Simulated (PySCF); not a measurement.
# C₄H₈O₂: a tour of settings

Aim: see how C₄H₈O₂ (`CCO[C@H]1CO1`) answers to the choice of functional, basis, grid and SCF options, and what happens with inputs that are wrong on purpose.

Computed with PySCF 2.14.0, with density-fitted response routines of our own, on a single molecule, in the gas phase or a continuum. Atoms count from 0, in the outputs and in this text.

### 1 The molecule as given

14 atoms, charge 0, multiplicity 1; geometry from: GFN2-xTB.

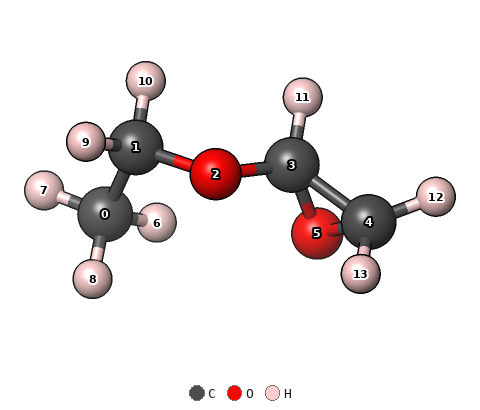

As it starts; carbon dark grey, oxygen red, hydrogen pink, atoms numbered.

### 2 Spin-spin couplings: LC-wPBE/6-311+G(2d,p)

Job settings and geometry (Å):

```
{"job": {"kind": "j", "xc": "LC-wPBE", "basis": "6-311+G(2d,p)", "scf": {"damp": 0.3}}, "charge": 0, "multiplicity": 1}
C     -1.856865     0.522924     0.278035
C     -1.003725     0.478571    -0.982854
O      0.348791     0.855523    -0.749921
C      1.097235    -0.088935    -0.102268
C      2.254149     0.341974     0.677715
O      1.085199    -0.137552     1.289626
H     -1.453929    -0.150538     1.030494
H     -2.874871     0.225776     0.041060
H     -1.863884     1.530141     0.686110
H     -1.364316     1.198499    -1.721077
H     -1.027497    -0.528686    -1.423669
H      1.107945    -1.069702    -0.586955
H      3.121556    -0.302392     0.752816
H      2.429532     1.403949     0.788721
```

Level: LC-wPBE/6-311+G(2d,p) indirect spin-spin coupling, non-relativistic, gas phase.

On the command line:

```console
$ OMP_NUM_THREADS=1 python probes_run.py task.json out
```

The driver reads the jobs from task.json and runs them one after another.

Log:

```text
damping 0.30 in the first 6 cycles
final grid: 110224 points
cycle   1  E = -307.4063655749  dE =  1.251e+00  |g| = 8.549e-01  |ddm| = 3.046e+00
cycle   2  E = -307.5081206414  dE = -1.018e-01  |g| = 4.720e-01  |ddm| = 9.005e-01
cycle   3  E = -307.5341598266  dE = -2.604e-02  |g| = 2.413e-01  |ddm| = 3.996e-01
cycle   4  E = -307.5411984941  dE = -7.039e-03  |g| = 1.290e-01  |ddm| = 2.478e-01
cycle   5  E = -307.5431005026  dE = -1.902e-03  |g| = 6.769e-02  |ddm| = 1.130e-01
cycle   6  E = -307.5428180226  dE =  2.825e-04  |g| = 8.101e-02  |ddm| = 1.013e-01
cycle   7  E = -307.5423584113  dE =  4.596e-04  |g| = 9.796e-02  |ddm| = 1.081e-01
cycle   8  E = -307.5438395474  dE = -1.481e-03  |g| = 3.251e-03  |ddm| = 6.078e-02
cycle   9  E = -307.5438412309  dE = -1.683e-06  |g| = 4.219e-04  |ddm| = 1.991e-03
cycle  10  E = -307.5438413032  dE = -7.231e-08  |g| = 7.587e-05  |ddm| = 1.381e-03
cycle  11  E = -307.5438412689  dE =  3.435e-08  |g| = 2.221e-05  |ddm| = 2.265e-04
cycle  12  E = -307.5438412690  dE = -1.908e-10  |g| = 8.641e-06  |ddm| = 4.805e-05
converged SCF energy = -307.5438412690

Indirect spin-spin couplings (Hz)
  i      j    bonds     total        FC       PSO       DSO        SD
  0 C    1 C    1     27.018    27.304    -0.490     0.203         -
  0 C    2 O    2     -0.758    -0.831     0.075    -0.002         -
  0 C    3 C    3      0.216     0.222    -0.017     0.011         -
  0 C    5 O    4     -0.321    -0.290    -0.011    -0.020         -
  0 C    6 H    1    107.591   105.808     1.034     0.748         -
  0 C    7 H    1    101.670    99.716     1.293     0.662         -
  0 C    8 H    1    106.987   105.163     1.122     0.702         -
  0 C    9 H    2     -2.888    -2.742     0.056    -0.203         -
  0 C   10 H    2     -1.263    -1.124     0.028    -0.167         -
  0 C   11 H    4      0.539     0.569     0.116    -0.146         -
  1 C    2 O    1     21.479    22.822    -1.206    -0.138         -
  1 C    3 C    2     -1.562    -1.297    -0.274     0.010         -
  1 C    4 C    3      3.454     3.501     0.056    -0.103         -
  1 C    5 O    3      0.358     0.347    -0.004     0.015         -
  1 C    6 H    2     -6.652    -6.524    -0.053    -0.075         -
  1 C    7 H    2     -0.686    -0.725     0.146    -0.107         -
  1 C    8 H    2     -6.352    -6.217    -0.031    -0.104         -
  1 C    9 H    1    121.730   120.757     0.009     0.964         -
  1 C   10 H    1    114.134   113.071     0.043     1.019         -
  1 C   11 H    3      2.765     2.760    -0.029     0.035         -
  1 C   12 H    4      0.172     0.218     0.355    -0.401         -
  1 C   13 H    4     -0.491    -0.453     0.276    -0.313         -
  2 O    3 C    1     26.392    24.314     2.252    -0.174         -
  2 O    4 C    2     -6.988    -6.942    -0.052     0.006         -
  2 O    6 H    3     -1.484    -1.438    -0.052     0.005         -
  2 O    7 H    3     -5.006    -5.221    -0.027     0.243         -
  2 O    8 H    3     -0.574    -0.510    -0.037    -0.027         -
  2 O    9 H    2    -10.986   -10.414    -0.576     0.003         -
  2 O   10 H    2     -1.144    -0.711    -0.516     0.083         -
  2 O   11 H    2     -3.644    -3.784     0.014     0.126         -
  2 O   12 H    3     -1.092    -1.158    -0.190     0.256         -
  2 O   13 H    3     -0.111    -0.006    -0.039    -0.067         -
  3 C    4 C    1     25.754    26.420    -0.935     0.269         -
  3 C    5 O    1     28.918    27.416     1.638    -0.137         -
  3 C    7 H    4     -0.308    -0.245     0.213    -0.276         -
  3 C    9 H    3      9.619     9.721     0.410    -0.511         -
  3 C   10 H    3      3.374     3.427    -0.277     0.223         -
  3 C   11 H    1    172.177   171.360    -0.632     1.448         -
  3 C   12 H    2     -1.699    -1.720     0.259    -0.239         -
  3 C   13 H    2     -4.510    -4.471     0.184    -0.223         -
  4 C    5 O    1     23.850    25.211    -1.260    -0.101         -
  4 C   10 H    4     -0.349    -0.270     0.278    -0.358         -
  4 C   11 H    2     -0.088    -0.016     0.250    -0.322         -
  4 C   12 H    1    144.827   143.900    -0.039     0.966         -
  4 C   13 H    1    150.047   149.181    -0.138     1.004         -
  5 O    6 H    5     -0.646    -0.579     0.230    -0.297         -
  5 O    9 H    4     -0.284    -0.303    -0.203     0.222         -
  5 O   11 H    2     -8.158    -8.063    -0.262     0.167         -
  5 O   12 H    2     -4.945    -4.155    -1.008     0.219         -
  5 O   13 H    2     -5.552    -4.896    -0.860     0.204         -
  6 H    7 H    2    -14.177   -14.006     2.372    -2.543         -
  6 H    8 H    2    -13.509   -13.368     2.168    -2.310         -
  6 H    9 H    3     12.277    12.743     2.328    -2.793         -
  6 H   10 H    3      3.836     3.923     0.257    -0.344         -
  6 H   12 H    6     -0.152    -0.036     0.921    -1.037         -
  7 H    8 H    2    -13.837   -13.649     2.491    -2.678         -
  7 H    9 H    3      1.891     1.979     0.497    -0.585         -
  7 H   10 H    3      1.997     2.041     0.279    -0.324         -
  7 H   12 H    6     -0.198    -0.042     1.064    -1.220         -
  7 H   13 H    6     -0.191    -0.044     0.963    -1.110         -
  8 H    9 H    3      4.574     4.655     0.282    -0.363         -
  8 H   10 H    3     11.363    11.826     2.329    -2.792         -
  8 H   11 H    5     -0.213    -0.011     1.267    -1.468         -
  9 H   10 H    2    -12.336   -12.060     1.808    -2.084         -
  9 H   11 H    4     -0.461    -0.231     1.355    -1.584         -
  9 H   12 H    5     -0.230    -0.051     1.297    -1.476         -
  9 H   13 H    5     -0.156    -0.041     0.862    -0.977         -
 10 H   12 H    5     -0.199    -0.049     0.940    -1.089         -
 10 H   13 H    5     -0.151     0.045     1.293    -1.489         -
 11 H   12 H    3      2.281     2.371     0.212    -0.301         -
 11 H   13 H    3     -0.179     0.272     2.544    -2.995         -
 12 H   13 H    2      2.608     2.965     2.670    -3.028         -
```

Wall time 85 s (1 thread of Intel Xeon at 2.70GHz, shared host); peak memory 0.79 GiB.

The basis is not made for couplings: without tight functions at the nuclei these values are rough.

Couplings of 1 Hz or more, nine at most for each number of bonds, with means over like pairs (isotopes 13C, 1H, 17O):

| pair | bonds | J (Hz) | Fermi contact (Hz) | dihedral (°) |
| --- | --- | --- | --- | --- |
| C3–H11 | 1 | 172.2 | 171.4 | – |
| C4–H13 | 1 | 150.0 | 149.2 | – |
| C4–H12 | 1 | 144.8 | 143.9 | – |
| C1–H9 | 1 | 121.7 | 120.8 | – |
| C1–H10 | 1 | 114.1 | 113.1 | – |
| C0–H6 | 1 | 105.4 | 103.6 | – |
| C3–O5 | 1 | 28.9 | 27.4 | – |
| C0–C1 | 1 | 27.0 | 27.3 | – |
| O2–C3 | 1 | 26.4 | 24.3 | – |
| H6–H7 | 2 | -13.8 | -13.7 | – |
| H9–H10 | 2 | -12.3 | -12.1 | – |
| O2–H9 | 2 | -11.0 | -10.4 | – |
| O5–H11 | 2 | -8.2 | -8.1 | – |
| O2–C4 | 2 | -7.0 | -6.9 | – |
| O5–H13 | 2 | -5.6 | -4.9 | – |
| O5–H12 | 2 | -4.9 | -4.2 | – |
| C1–H6 | 2 | -4.6 | -4.5 | – |
| C3–H13 | 2 | -4.5 | -4.5 | – |
| C3–H9 | 3 | 9.6 | 9.7 | -165 |
| H6–H9 | 3 | 6.2 | 6.5 | – |
| H6–H10 | 3 | 5.7 | 5.9 | – |
| C1–C4 | 3 | 3.5 | 3.5 | -154 |
| C3–H10 | 3 | 3.4 | 3.4 | -49 |
| C1–H11 | 3 | 2.8 | 2.8 | 55 |
| O2–H6 | 3 | -2.4 | -2.4 | – |
| H11–H12 | 3 | 2.3 | 2.4 | 1 |
| O2–H12 | 3 | -1.1 | -1.2 | -148 |

The spin-dipole term was not solved, so all couplings lack that part.

The response was solved for the nuclei of C, H alone, so couplings that need other nuclei can be missing.

Quadrupole couplings from the field gradients of the same density:

| atom | isotope | eQq/h (MHz) | η |
| --- | --- | --- | --- |
| O5 | 17O | 12.1 | 0.13 |
| O2 | 17O | -11.2 | 0.91 |

### 3 NMR shieldings: OPBE/aug-pcSseg-1

Settings changed since step 2:

```diff
@@ -1,2 +1,2 @@
-{"job": {"kind": "j", "xc": "LC-wPBE", "basis": "6-311+G(2d,p)", "scf": {"damp": 0.3}}, "charge": 0, "multiplicity": 1}
+{"job": {"kind": "nmr", "xc": "OPBE", "basis": "aug-pcSseg-1", "pop": true}, "charge": 0, "multiplicity": 1}
 C     -1.856865     0.522924     0.278035
```

With the program's defaults for keys left out, this is: GIAO OPBE/aug-pcSseg-1 NMR shielding, non-relativistic, gas phase.

Log:

```text
coarse grid: 11480 points
cycle   1  E = -307.3071804289  dE =  7.476e-01  |g| = 7.610e-01  |ddm| = 5.681e+00
cycle   2  E = -306.9753322499  dE =  3.318e-01  |g| = 1.492e+00  |ddm| = 3.203e+00
cycle   3  E = -307.4204646730  dE = -4.451e-01  |g| = 1.783e-01  |ddm| = 2.502e+00
cycle   4  E = -307.4260952918  dE = -5.631e-03  |g| = 7.981e-02  |ddm| = 3.081e-01
cycle   5  E = -307.4272104571  dE = -1.115e-03  |g| = 3.114e-02  |ddm| = 1.280e-01
cycle   6  E = -307.4273721952  dE = -1.617e-04  |g| = 1.027e-02  |ddm| = 5.165e-02
cycle   7  E = -307.4273934766  dE = -2.128e-05  |g| = 1.555e-03  |ddm| = 1.650e-02
cycle   8  E = -307.4273939506  dE = -4.739e-07  |g| = 6.581e-04  |ddm| = 3.370e-03
final grid: 110224 points
cycle   9  E = -307.4826590020  dE = -5.447e-05  |g| = 3.346e-02  |ddm| = 2.972e-01
cycle  10  E = -307.4820716184  dE =  5.874e-04  |g| = 6.606e-02  |ddm| = 1.170e-01
cycle  11  E = -307.4828493126  dE = -7.777e-04  |g| = 4.001e-03  |ddm| = 8.214e-02
cycle  12  E = -307.4828526205  dE = -3.308e-06  |g| = 1.153e-03  |ddm| = 6.397e-03
cycle  13  E = -307.4828528231  dE = -2.025e-07  |g| = 4.786e-04  |ddm| = 2.481e-03
cycle  14  E = -307.4828528707  dE = -4.763e-08  |g| = 9.034e-05  |ddm| = 8.338e-04
cycle  15  E = -307.4828528724  dE = -1.658e-09  |g| = 3.500e-05  |ddm| = 2.096e-04
cycle  16  E = -307.4828528727  dE = -2.860e-10  |g| = 9.775e-06  |ddm| = 7.116e-05
converged SCF energy = -307.4828528727

GIAO shielding tensors (ppm)
atom      isotropic    diamagn.    paramagn.     s11        s22        s33       span
  0 C      168.923     268.628     -99.704    154.157    167.599    185.014     30.857
  1 C      116.212     254.325    -138.112     82.234    100.994    165.409     83.175
  2 O      227.834     401.119    -173.285    162.311    240.778    280.413    118.102
  3 C      109.674     227.602    -117.928     59.538     96.068    173.415    113.877
  4 C      143.872     256.627    -112.755     99.819    149.908    181.888     82.068
  5 O      274.565     402.555    -127.990    111.729    320.607    391.358    279.629
  6 H       29.805      31.308      -1.503     25.081     30.834     33.500      8.419
  7 H       30.677      29.993       0.685     26.837     27.728     37.467     10.631
  8 H       30.332      30.207       0.125     27.272     28.157     35.567      8.295
  9 H       27.413      29.290      -1.878     22.526     27.260     32.452      9.926
 10 H       27.608      27.500       0.109     22.819     27.957     32.049      9.230
 11 H       27.174      25.414       1.760     21.358     26.246     33.916     12.558
 12 H       29.290      26.244       3.046     23.897     26.650     37.322     13.425
 13 H       29.116      29.805      -0.689     23.672     28.177     35.499     11.827
```

It took 92 s on 1 thread of Intel Xeon at 2.70GHz, shared host; peak memory 0.74 GiB.

The references, computed at this level on geometries of the same kind, shield at (ppm): 1H TMS 31.62, 13C TMS 188.1, 17O H2O 324.2. Their shielding less the atom's gives the shift. The references are single molecules in the gas phase, so shifts against H2O, NH3, PH3, H3PO4 or CFCl3 are not on the usual liquid scales and can be off by tens of ppm. Atoms listed in one row are averaged.

| atoms | environment | σ (ppm) | δ (ppm) |
| --- | --- | --- | --- |
| C3 | epoxide ring carbon | 109.7 | 78.5 |
| C1 | sp3 CH2 bonded to O | 116.2 | 71.9 |
| C4 | epoxide ring carbon | 143.9 | 44.3 |
| C0 | methyl carbon | 168.9 | 19.2 |
| H11 | hydrogen on an epoxide ring carbon | 27.17 | 4.45 |
| H9 | hydrogen on an sp3 CH2 bonded to O | 27.41 | 4.21 |
| H10 | hydrogen on an sp3 CH2 bonded to O | 27.61 | 4.01 |
| H13 | hydrogen on an epoxide ring carbon | 29.12 | 2.50 |
| H12 | hydrogen on an epoxide ring carbon | 29.29 | 2.33 |
| H6, H7, H8 | hydrogen on a methyl carbon | 30.27 | 1.35 |
| O2 | ether oxygen | 227.8 | 96.3 |
| O5 | ether oxygen | 274.6 | 49.6 |

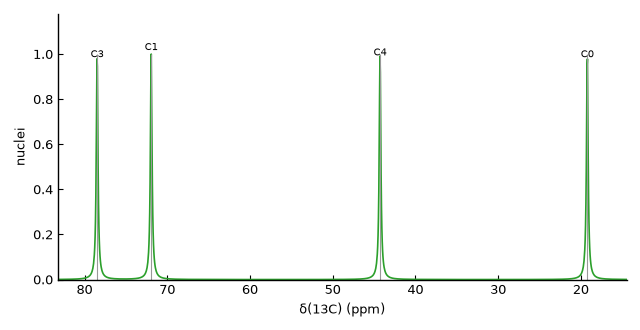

13C lines at the computed shifts, without couplings. Lines are broadened to a width of 0.24 ppm (Lorentzian).

The run also stored atomic charges by several schemes (e):

| atoms | IAO | Hirshfeld | ESP fit |
| --- | --- | --- | --- |
| C0 | -0.46 | -0.13 | -0.17 |
| C1 | -0.07 | 0.00 | 0.33 |
| O2 | -0.36 | -0.12 | -0.33 |
| C3 | 0.22 | 0.07 | 0.02 |
| C4 | -0.11 | -0.03 | -0.18 |
| O5 | -0.40 | -0.15 | -0.20 |

ESP fit charges:

C0 -0.17; C1 0.33; O2 -0.33; C3 0.02; C4 -0.18; O5 -0.20; H6 0.06; H7 0.02; H8 0.06; H9 -0.01; H10 -0.03; H11 0.13; H12 0.12; H13 0.16

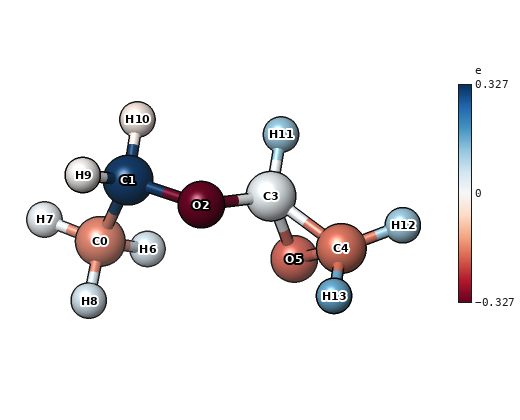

ESP fit charges, as colours on the atoms.

Mulliken charges and Mayer bond orders break down with diffuse functions, so they are left out here.

With diffuse functions Mulliken charges and Mayer bond orders lose their meaning; the other schemes are steadier.

Ring of atoms C3, C4, O5: NICS(0) -43.7, NICS(1) -5.9, NICS(1)zz -18.7 ppm (means of both faces).

The two faces differ (NICS(1)zz -21.8 and -15.7 ppm).

In rings of three or four atoms NICS is ruled by the nearby σ bonds, so it says little on aromaticity.

### 4 Indirect couplings: B97-2/cc-pVDZ in cyclohexane

Settings changed since step 3:

```diff
@@ -1,2 +1,2 @@
-{"job": {"kind": "nmr", "xc": "OPBE", "basis": "aug-pcSseg-1", "pop": true}, "charge": 0, "multiplicity": 1}
+{"job": {"kind": "j", "xc": "B97-2", "basis": "cc-pVDZ", "solvent": "cyclohexane"}, "charge": 0, "multiplicity": 1}
 C     -1.856865     0.522924     0.278035
```

Level: B97-2/cc-pVDZ indirect spin-spin coupling, non-relativistic, IEF-PCM cyclohexane.

Log:

```text
coarse grid: 11480 points
cycle   1  E = -307.4307747715  dE =  9.244e-01  |g| = 7.425e-01  |ddm| = 6.673e+00
cycle   2  E = -307.3169553211  dE =  1.138e-01  |g| = 1.079e+00  |ddm| = 2.296e+00
cycle   3  E = -307.5356566308  dE = -2.187e-01  |g| = 8.949e-02  |ddm| = 1.334e+00
cycle   4  E = -307.5370057284  dE = -1.349e-03  |g| = 4.344e-02  |ddm| = 1.764e-01
cycle   5  E = -307.5373601063  dE = -3.544e-04  |g| = 1.176e-02  |ddm| = 6.281e-02
cycle   6  E = -307.5373843344  dE = -2.423e-05  |g| = 3.638e-03  |ddm| = 1.885e-02
cycle   7  E = -307.5373871560  dE = -2.822e-06  |g| = 3.545e-04  |ddm| = 5.261e-03
final grid: 110224 points
cycle   8  E = -307.5471985577  dE = -3.719e-05  |g| = 5.403e-03  |ddm| = 5.279e-02
cycle   9  E = -307.5471932232  dE =  5.334e-06  |g| = 7.667e-03  |ddm| = 1.688e-02
cycle  10  E = -307.5472045944  dE = -1.137e-05  |g| = 5.085e-04  |ddm| = 9.668e-03
cycle  11  E = -307.5472046511  dE = -5.676e-08  |g| = 1.329e-04  |ddm| = 1.036e-03
cycle  12  E = -307.5472046549  dE = -3.790e-09  |g| = 2.803e-05  |ddm| = 2.355e-04
cycle  13  E = -307.5472046551  dE = -1.532e-10  |g| = 1.285e-05  |ddm| = 5.487e-05
converged SCF energy = -307.5472046551

Indirect spin-spin couplings (Hz)
  i      j    bonds     total        FC       PSO       DSO        SD
  0 C    1 C    1     47.718    48.097    -0.584     0.205         -
  0 C    2 O    2     -1.545    -1.635     0.094    -0.004         -
  0 C    3 C    3      0.077     0.074    -0.008     0.012         -
  0 C    5 O    4     -0.419    -0.387    -0.012    -0.020         -
  0 C    6 H    1    125.875   124.413     0.704     0.758         -
  0 C    7 H    1    121.696   120.136     0.889     0.671         -
  0 C    8 H    1    125.038   123.561     0.765     0.713         -
  0 C    9 H    2     -0.010     0.105     0.085    -0.199         -
  0 C   10 H    2      1.962     2.064     0.062    -0.164         -
  0 C   11 H    4      0.428     0.462     0.111    -0.145         -
  1 C    2 O    1     11.383    12.371    -0.844    -0.144         -
  1 C    3 C    2     -2.430    -2.181    -0.261     0.012         -
  1 C    4 C    3      3.920     3.981     0.041    -0.102         -
  1 C    5 O    3      0.344     0.328     0.002     0.014         -
  1 C    6 H    2     -2.733    -2.638    -0.022    -0.073         -
  1 C    7 H    2      2.458     2.408     0.161    -0.111         -
  1 C    8 H    2     -2.382    -2.282     0.002    -0.102         -
  1 C    9 H    1    137.304   136.501    -0.166     0.968         -
  1 C   10 H    1    139.267   138.376    -0.123     1.014         -
  1 C   11 H    3      2.464     2.440    -0.013     0.038         -
  1 C   12 H    4      0.447     0.572     0.275    -0.399         -
  1 C   13 H    4     -0.461    -0.359     0.209    -0.312         -
  2 O    3 C    1     12.944    10.932     2.192    -0.180         -
  2 O    4 C    2     -7.255    -7.213    -0.048     0.005         -
  2 O    6 H    3     -1.150    -1.067    -0.082    -0.001         -
  2 O    7 H    3     -4.340    -4.551    -0.029     0.240         -
  2 O    8 H    3     -0.463    -0.359    -0.076    -0.028         -
  2 O    9 H    2    -10.929   -10.390    -0.542     0.004         -
  2 O   10 H    2     -1.556    -1.089    -0.540     0.073         -
  2 O   11 H    2     -3.315    -3.467     0.036     0.117         -
  2 O   12 H    3     -0.883    -0.989    -0.150     0.255         -
  2 O   13 H    3      0.365     0.482    -0.053    -0.064         -
  3 C    4 C    1     44.972    45.493    -0.797     0.276         -
  3 C    5 O    1     21.607    20.090     1.664    -0.147         -
  3 C    7 H    4     -0.387    -0.281     0.169    -0.275         -
  3 C    9 H    3      8.193     8.421     0.284    -0.511         -
  3 C   10 H    3      2.987     2.985    -0.219     0.222         -
  3 C   11 H    1    178.021   177.172    -0.585     1.433         -
  3 C   12 H    2      0.882     0.884     0.237    -0.239         -
  3 C   13 H    2     -1.540    -1.466     0.143    -0.217         -
  4 C    5 O    1     15.666    16.779    -1.000    -0.113         -
  4 C    9 H    4     -0.174    -0.045     0.261    -0.390         -
  4 C   10 H    4     -0.321    -0.179     0.214    -0.356         -
  4 C   11 H    2      1.309     1.419     0.207    -0.316         -
  4 C   12 H    1    160.721   159.920    -0.166     0.968         -
  4 C   13 H    1    164.567   163.790    -0.230     1.007         -
  5 O    6 H    5     -0.646    -0.581     0.227    -0.293         -
  5 O    7 H    5     -0.205    -0.225    -0.089     0.109         -
  5 O    9 H    4     -0.228    -0.286    -0.163     0.221         -
  5 O   11 H    2     -7.447    -7.320    -0.285     0.157         -
  5 O   12 H    2     -5.074    -4.192    -1.090     0.208         -
  5 O   13 H    2     -5.257    -4.502    -0.948     0.193         -
  6 H    7 H    2     -8.373    -7.875     2.044    -2.543         -
  6 H    8 H    2     -7.795    -7.382     1.897    -2.310         -
  6 H    9 H    3      8.999     9.945     1.845    -2.791         -
  6 H   10 H    3      2.457     2.495     0.309    -0.346         -
  6 H   11 H    5      0.192     0.129    -0.176     0.238         -
  6 H   12 H    6     -0.370    -0.034     0.703    -1.038         -
  6 H   13 H    6     -0.239     0.001     0.431    -0.672         -
  7 H    8 H    2     -7.903    -7.361     2.135    -2.678         -
  7 H    9 H    3      1.107     1.198     0.494    -0.586         -
  7 H   10 H    3      1.127     1.134     0.320    -0.327         -
  7 H   11 H    5     -0.180     0.091     0.651    -0.922         -
  7 H   12 H    6     -0.408    -0.034     0.847    -1.221         -
  7 H   13 H    6     -0.387    -0.043     0.767    -1.110         -
  8 H    9 H    3      3.009     3.037     0.337    -0.366         -
  8 H   10 H    3      8.702     9.643     1.850    -2.791         -
  8 H   11 H    5     -0.409     0.045     1.016    -1.469         -
  8 H   12 H    6     -0.359     0.005     0.805    -1.168         -
  9 H   10 H    2     -7.932    -7.418     1.574    -2.087         -
  9 H   11 H    4     -0.693    -0.166     1.059    -1.586         -
  9 H   12 H    5     -0.532    -0.066     1.012    -1.478         -
  9 H   13 H    5     -0.334    -0.015     0.661    -0.980         -
 10 H   11 H    4      0.966     0.323    -1.334     1.977         -
 10 H   12 H    5     -0.372    -0.026     0.744    -1.090         -
 10 H   13 H    5     -0.426     0.054     1.012    -1.491         -
 11 H   12 H    3      0.773     0.793     0.284    -0.303         -
 11 H   13 H    3     -1.107    -0.101     1.989    -2.995         -
 12 H   13 H    2      4.649     5.495     2.171    -3.017         -
```

Run time: 23 s. Hardware: 1 thread of Intel Xeon at 2.70GHz, shared host; peak memory 0.69 GiB.

The basis is not made for couplings: without tight functions at the nuclei these values are rough.

This run: J(C3,H11) 178.0 Hz, J(C4,H13) 164.6 Hz, J(C4,H12) 160.7 Hz (means over like pairs).

(Continued in part 2 of 2.)
